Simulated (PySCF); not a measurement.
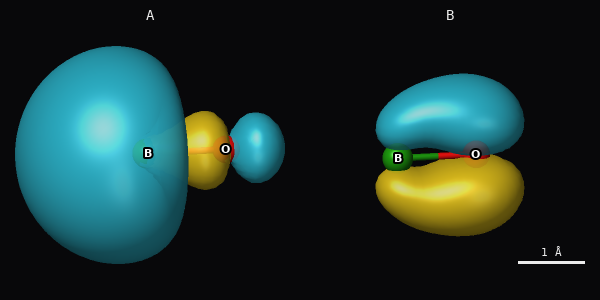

BO (charge −1). Two frontier orbitals, each drawn at the value that holds 80 % of its norm (yellow and cyan are the two phases), in no order; of a degenerate pair one member is drawn.

Level of theory: PBE0/aug-cc-pVDZ(-PP), non-relativistic Hamiltonian with scalar-relativistic core potentials where named, at a bond length of 1.241 Å (PySCF).

Label each orbital by symmetry, say whether it is occupied, and order them by energy.

Answer. Orbital B: π, occupied, −3.25 eV; mainly on O (80 %).
Orbital A: σ, occupied, −0.34 eV; mainly on B (90 %).
